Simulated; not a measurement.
**Ge$_{2}$H$_{5}$Cl$_{2}$OF: geometry relaxation (part 1 of 2)**

System: Ge$_{2}$H$_{5}$Cl$_{2}$OF.
Method: RHF/def2-SVP.

The input holds or restrains some coordinates. It belongs to a series of runs on one base structure; here: pulled along the bonds that form and break, towards end B.

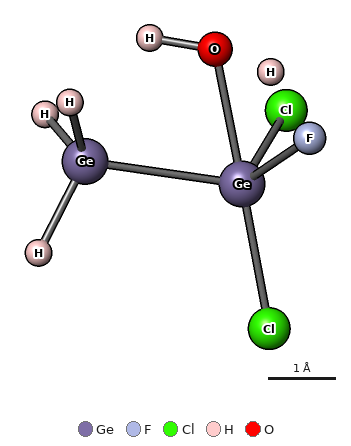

Fig. 1: The starting structure (ball-and-stick view, seen at a tilt). Sticks mark near contacts. Bond lengths as drawn: Cl–Ge 2.22 Å, F–Ge 2.03 Å, Ge–Ge 2.40 Å, Ge–H 1.55 Å, Ge–O 2.07 Å and H–O 1.01 Å.

**The input**
```yaml
crystal:
  periodic: [false, false, false]
  atoms:
    - { symbol: Ge, position_ang: [0.0, 0.0, 0.0] }
    - { symbol: F, position_ang: [0.0, 0.0, 2.03] }
    - { symbol: Cl, position_ang: [2.0935, 0.0, -0.7393] }
    - { symbol: Cl, position_ang: [-1.0456, 1.8115, -0.7393] }
    - { symbol: Ge, position_ang: [-1.1304, -1.9584, -0.7992] }
    - { symbol: H, position_ang: [-1.8281, -2.673, 0.3861] }
    - { symbol: H, position_ang: [-2.1918, -1.5497, -1.8522] }
    - { symbol: H, position_ang: [-0.1029, -2.92, -1.4487] }
    - { symbol: O, position_ang: [-1.9644, 0.0, 0.6527] }
    - { symbol: H, position_ang: [-2.5095, -0.6297, 0.0813] }
    - { symbol: H, position_ang: [-1.1899, 0.0, 1.7453] }
basis:
  gaussian: { orbitals: def2-SVP }
hamiltonian:
  xc: hf
relax:
  f_tol: 0.15
  max_steps: 25
  restrain:
    - { distance: [0, 8], at: 1.77, k: 30.0 }
    - { distance: [10, 1], at: 0.92, k: 30.0 }
    - { distance: [0, 1], at: 2.88, k: 30.0 }
    - { distance: [10, 8], at: 2.21, k: 30.0 }
output:
  orbitals: {}
```

Launch command:
```bash
dft run input.yaml --threads 4 --pin off --max-ram 5120MiB --backend cpu --events-out ev --progress --plain --runs-dir out
```

**Output**
```
The last accepted step is kept in [file] (removed where the run ends without a failure and the disk answers)
Engine: dft, x86_64-unknown-linux-gnu
Functional definition: HF
  exchange = exact_x
  correlation = 0
1568 factors; integrals over basis functions are off by at most 3.5e-4 eV
mean field evaluation 1: about -142745.1642 eV, gradient 4.2e1 eV
mean field evaluation 2: about -142745.2298 eV, gradient 4.3e1 eV
mean field evaluation 4: about -142749.5083 eV, gradient 3.4e0 eV
mean field evaluation 8: about -142749.5751 eV, gradient 1.7e-1 eV
mean field -142749.57533175 eV, -5245.9501343043 hartree, gradient 2.8e-5 eV, S^2 0.000000; 0 other end points of the search recorded, 0 dependent functions left out
the calculation of the forces begins
reference -142749.57533175 eV, -5245.9501343043 hartree; 60, 60 occupied and 93, 93 virtual orbitals, 1568 factors
relax step   1: F+E_penalty+E_count = -142749.57533175 eV  Δ(F+E_penalty+E_count) = +0.000e0 eV  max|allowed force component| = 3.059e0 eV/Å  E_restraint = 24.94176336 eV  max|allowed force component, restraints' pulls added| = 2.383e1 eV/Å  Δτ_max = 0.0000 Å  (37 SCF iters, accepted)
  distance Ge 0 - O 8 = 2.0700 Å
  distance H 10 - F 1 = 1.2235 Å
  distance Ge 0 - F 1 = 2.0300 Å
  distance H 10 - O 8 = 1.3393 Å
these checks for a lower state are left out or cut short: starts, cluster_reference, orbital_swaps, neighbouring_geometries, increment
1568 factors; integrals over basis functions are off by at most 3.9e-4 eV
mean field evaluation 16: about -142749.7633 eV, gradient 5.5e-1 eV
mean field -142749.76386129 eV, -5245.9570626372 hartree, gradient 4.4e-5 eV, S^2 0.000000; 0 other end points of the search recorded, 0 dependent functions left out
[... from here on the field's lines of each further geometry are left out, up to the last ...]
relax step   2: F+E_penalty+E_count = -142749.76386129 eV  Δ(F+E_penalty+E_count) = -1.885e-1 eV  max|allowed force component| = 3.921e0 eV/Å  E_restraint = 10.27072654 eV  max|allowed force component, restraints' pulls added| = 1.664e1 eV/Å  Δτ_max = 0.1981 Å  (42 SCF iters, accepted)
relax step   3: F+E_penalty+E_count = -142750.08940663 eV  Δ(F+E_penalty+E_count) = -3.255e-1 eV  max|allowed force component| = 2.885e0 eV/Å  E_restraint = 2.89446654 eV  max|allowed force component, restraints' pulls added| = 8.420e0 eV/Å  Δτ_max = 0.1947 Å  (36 SCF iters, accepted)
relax step   4: F+E_penalty+E_count = -142750.85699551 eV  Δ(F+E_penalty+E_count) = -7.676e-1 eV  max|allowed force component| = 1.863e0 eV/Å  E_restraint = 0.17914656 eV  max|allowed force component, restraints' pulls added| = 1.904e0 eV/Å  Δτ_max = 0.1944 Å  (36 SCF iters, accepted)
relax step   5: F+E_penalty+E_count = -142751.82839741 eV  Δ(F+E_penalty+E_count) = -9.714e-1 eV  max|allowed force component| = 1.520e0 eV/Å  E_restraint = 0.03220526 eV  max|allowed force component, restraints' pulls added| = 1.543e0 eV/Å  Δτ_max = 0.1952 Å  (35 SCF iters, accepted)
relax step   6: F+E_penalty+E_count = -142752.41309128 eV  Δ(F+E_penalty+E_count) = -5.847e-1 eV  max|allowed force component| = 1.064e0 eV/Å  E_restraint = 0.01096681 eV  max|allowed force component, restraints' pulls added| = 1.052e0 eV/Å  Δτ_max = 0.1950 Å  (33 SCF iters, accepted)
relax step   7: F+E_penalty+E_count = -142752.80484899 eV  Δ(F+E_penalty+E_count) = -3.918e-1 eV  max|allowed force component| = 7.653e-1 eV/Å  E_restraint = 0.01479307 eV  max|allowed force component, restraints' pulls added| = 8.513e-1 eV/Å  Δτ_max = 0.1995 Å  (33 SCF iters, accepted)
relax step   8: F+E_penalty+E_count = -142753.08033078 eV  Δ(F+E_penalty+E_count) = -2.755e-1 eV  max|allowed force component| = 6.183e-1 eV/Å  E_restraint = 0.01290583 eV  max|allowed force component, restraints' pulls added| = 5.433e-1 eV/Å  Δτ_max = 0.1948 Å  (34 SCF iters, accepted)
relax step   9: F+E_penalty+E_count = -142753.26005025 eV  Δ(F+E_penalty+E_count) = -1.797e-1 eV  max|allowed force component| = 9.024e-1 eV/Å  E_restraint = 0.01341224 eV  max|allowed force component, restraints' pulls added| = 4.408e-1 eV/Å  Δτ_max = 0.1951 Å  (34 SCF iters, accepted)
relax step  10: F+E_penalty+E_count = -142753.37590685 eV  Δ(F+E_penalty+E_count) = -1.159e-1 eV  max|allowed force component| = 9.826e-1 eV/Å  E_restraint = 0.01260738 eV  max|allowed force component, restraints' pulls added| = 4.579e-1 eV/Å  Δτ_max = 0.1997 Å  (33 SCF iters, accepted)
relax step  11: F+E_penalty+E_count = -142753.43467991 eV  Δ(F+E_penalty+E_count) = -5.877e-2 eV  max|allowed force component| = 1.691e0 eV/Å  E_restraint = 0.02710064 eV  max|allowed force component, restraints' pulls added| = 2.412e0 eV/Å  Δτ_max = 0.1953 Å  (33 SCF iters, accepted)
relax step  12: F+E_penalty+E_count = -142753.54048463 eV  Δ(F+E_penalty+E_count) = -1.058e-1 eV  max|allowed force component| = 1.664e0 eV/Å  E_restraint = 0.02080431 eV  max|allowed force component, restraints' pulls added| = 2.136e0 eV/Å  Δτ_max = 0.1951 Å  (33 SCF iters, accepted)
relax step  13: F+E_penalty+E_count = -142753.67467980 eV  Δ(F+E_penalty+E_count) = -1.342e-1 eV  max|allowed force component| = 1.245e0 eV/Å  E_restraint = 0.01395724 eV  max|allowed force component, restraints' pulls added| = 1.527e0 eV/Å  Δτ_max = 0.2000 Å  (33 SCF iters, accepted)
relax step  14: F+E_penalty+E_count = -142753.78280220 eV  Δ(F+E_penalty+E_count) = -1.081e-1 eV  max|allowed force component| = 7.846e-1 eV/Å  E_restraint = 0.00865094 eV  max|allowed force component, restraints' pulls added| = 8.309e-1 eV/Å  Δτ_max = 0.2000 Å  (33 SCF iters, accepted)
relax step  15: F+E_penalty+E_count = -142753.85590808 eV  Δ(F+E_penalty+E_count) = -7.311e-2 eV  max|allowed force component| = 6.213e-1 eV/Å  E_restraint = 0.00693665 eV  max|allowed force component, restraints' pulls added| = 6.761e-1 eV/Å  Δτ_max = 0.2000 Å  (33 SCF iters, accepted)
relax step  16: F+E_penalty+E_count = -142753.87506592 eV  Δ(F+E_penalty+E_count) = -1.916e-2 eV  max|allowed force component| = 1.622e0 eV/Å  E_restraint = 0.00280375 eV  max|allowed force component, restraints' pulls added| = 1.694e0 eV/Å  Δτ_max = 0.1923 Å  (34 SCF iters, accepted)
relax step  17: F+E_penalty+E_count = -142753.93587563 eV  Δ(F+E_penalty+E_count) = -6.081e-2 eV  max|allowed force component| = 4.358e-1 eV/Å  E_restraint = 0.00281350 eV  max|allowed force component, restraints' pulls added| = 4.358e-1 eV/Å  Δτ_max = 0.2000 Å  (33 SCF iters, accepted)
relax step  18: F+E_penalty+E_count = -142753.94186547 eV  Δ(F+E_penalty+E_count) = -5.990e-3 eV  max|allowed force component| = 3.647e-1 eV/Å  E_restraint = 0.00350617 eV  max|allowed force component, restraints' pulls added| = 2.327e-1 eV/Å  Δτ_max = 0.2000 Å  (33 SCF iters, accepted)
relax step  19: F+E_penalty+E_count = -142753.98038905 eV  Δ(F+E_penalty+E_count) = -3.852e-2 eV  max|allowed force component| = 7.557e-1 eV/Å  E_restraint = 0.00218567 eV  max|allowed force component, restraints' pulls added| = 7.557e-1 eV/Å  Δτ_max = 0.2000 Å  (33 SCF iters, accepted)
relax step  20: F+E_penalty+E_count = -142754.02816611 eV  Δ(F+E_penalty+E_count) = -4.778e-2 eV  max|allowed force component| = 2.826e-1 eV/Å  E_restraint = 0.00287717 eV  max|allowed force component, restraints' pulls added| = 2.822e-1 eV/Å  Δτ_max = 0.1996 Å  (33 SCF iters, accepted)
relax step  21: F+E_penalty+E_count = -142754.05820296 eV  Δ(F+E_penalty+E_count) = -3.004e-2 eV  max|allowed force component| = 2.716e-1 eV/Å  E_restraint = 0.00338254 eV  max|allowed force component, restraints' pulls added| = 2.407e-1 eV/Å  Δτ_max = 0.1997 Å  (33 SCF iters, accepted)
relax step  22: F+E_penalty+E_count = -142754.06977322 eV  Δ(F+E_penalty+E_count) = -1.157e-2 eV  max|allowed force component| = 3.211e-1 eV/Å  E_restraint = 0.00295268 eV  max|allowed force component, restraints' pulls added| = 1.751e-1 eV/Å  Δτ_max = 0.2000 Å  (33 SCF iters, accepted)
relax step  23: F+E_penalty+E_count = -142754.06851928 eV  Δ(F+E_penalty+E_count) = +1.254e-3 eV  max|allowed force component| = 2.898e-1 eV/Å  E_restraint = 0.00349285 eV  max|allowed force component, restraints' pulls added| = 3.897e-1 eV/Å  Δτ_max = 0.1284 Å  (33 SCF iters, rejected (line search))
the calculation of the forces begins
reference -142754.07564408 eV, -5246.1155177320 hartree; 60, 60 occupied and 93, 93 virtual orbitals, 1569 factors
relax step  24: F+E_penalty+E_count = -142754.07564408 eV  Δ(F+E_penalty+E_count) = -5.871e-3 eV  max|allowed force component| = 2.834e-1 eV/Å  E_restraint = 0.00305876 eV  max|allowed force component, restraints' pulls added| = 1.109e-1 eV/Å  Δτ_max = 0.0642 Å  (34 SCF iters, accepted)
```

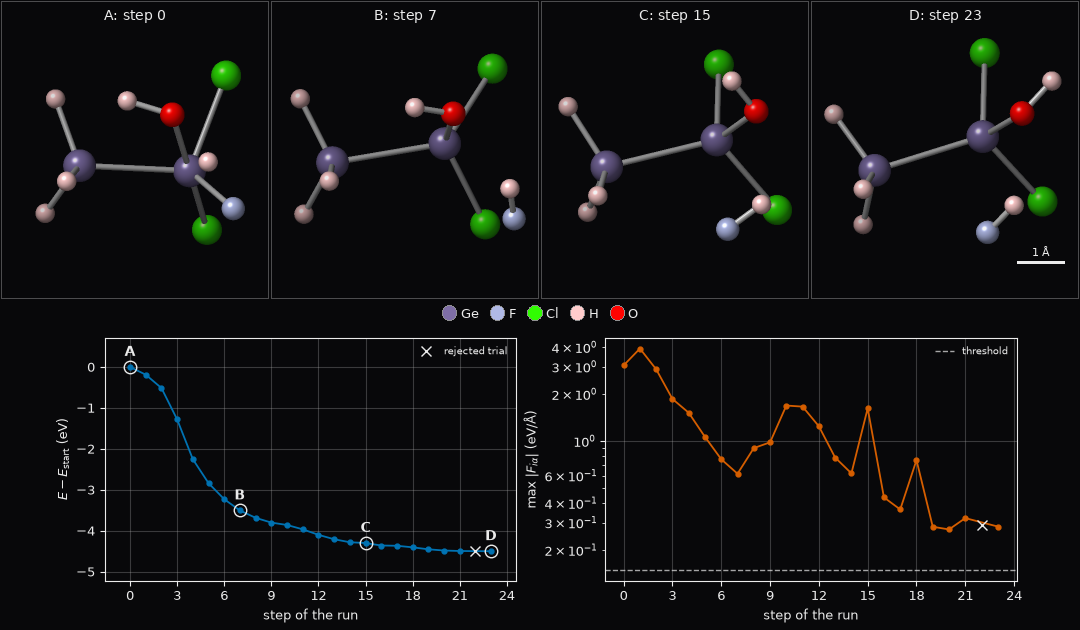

Fig. 2: Frames of the restrained relaxation (ball-and-stick view, seen at a tilt) above the curves, on which the letters mark them (the first geometry is step 0 here and step 1 in the log).

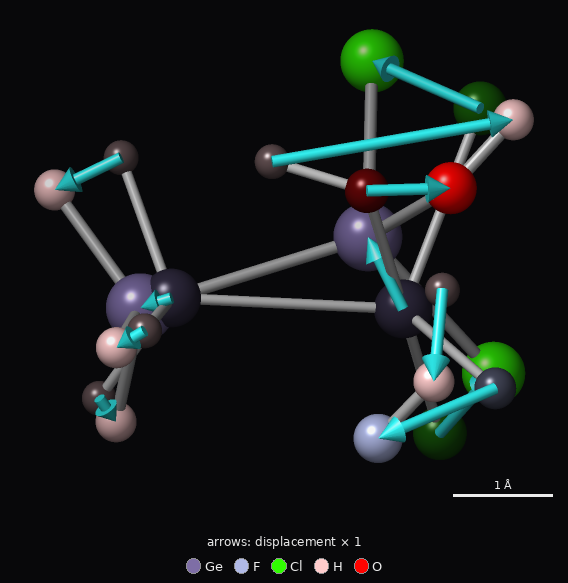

Fig. 3: Start (faint) and end (solid) with the displacements as teal arrows, at true length (ball-and-stick view, seen at a tilt). The two geometries are laid on each other by the best rigid fit. Over 23 geometry steps the energy falls by 4.500 eV. Largest force component: 3.1 eV/Å at the start, 0.28 eV/Å at the end. The line search rejected the trial step at point 22 (counted from 0) and went back. H10 moves most after the best rigid fit: 2.50 Å. Largest moves by element: H 2.50 Å, Cl 1.47 Å, F 1.37 Å, O 0.86 Å, Ge 0.82 Å. Distances before and after: Ge1–F2 2.030 → 2.888 Å, F2–H11 1.223 → 0.910 Å, Ge1–O9 2.070 → 1.767 Å, O9–H10 1.010 → 0.948 Å. New bonds form: F2–H11 (1.22 → 0.91 Å). Bonds break: Ge1–F2 (2.03 → 2.89 Å). Among the angles that change: Cl3–Ge1–O9 178.9° → 107.5°, Ge5–Ge1–O9 70.0° → 115.5°, Cl4–Ge1–O9 70.0° → 103.5°. (Atoms are counted from 1 in the order of the input.)

```
  distance Ge 0 - O 8 = 1.7671 Å
  distance H 10 - F 1 = 0.9105 Å
  distance Ge 0 - F 1 = 2.8880 Å
  distance H 10 - O 8 = 2.2036 Å
1569 factors; integrals over basis functions are off by at most 3.8e-4 eV
mean field -142754.07564408 eV, -5246.1155177320 hartree, gradient 3.5e-5 eV, S^2 0.000000; 1 other end points of the search recorded, 0 dependent functions left out
the calculation of the forces begins
reference -142754.07564408 eV, -5246.1155177320 hartree; 60, 60 occupied and 93, 93 virtual orbitals, 1569 factors
Total energy: -142754.07564408 eV, -5246.1155177320 hartree
Atom 0 at    -0.731084     0.111028    -0.407545 Å, force    -0.104082     0.261517    -0.059351 eV/Å
Atom 1 at    -0.296209    -1.359785     2.039573 Å, force    -0.080825     0.072358     0.283355 eV/Å
Atom 2 at     1.299867     0.744246    -0.031778 Å, force    -0.016350    -0.039758     0.001994 eV/Å
Atom 3 at    -1.378453     1.365987    -2.065043 Å, force    -0.021723     0.008120    -0.017752 eV/Å
Atom 4 at    -1.008455    -2.243391    -1.010363 Å, force    -0.012655    -0.027929    -0.004636 eV/Å
Atom 5 at    -1.601084    -3.026158     0.155147 Å, force     0.000109     0.011337    -0.007359 eV/Å
```

Run time: the run behind this (11 atoms in its input) needed 44 s of wall time on 4 threads of Intel Xeon 6975P-C (Granite Rapids), with a peak memory of 0.57 GiB. The host was shared, so the time is rough. The program was a development build.
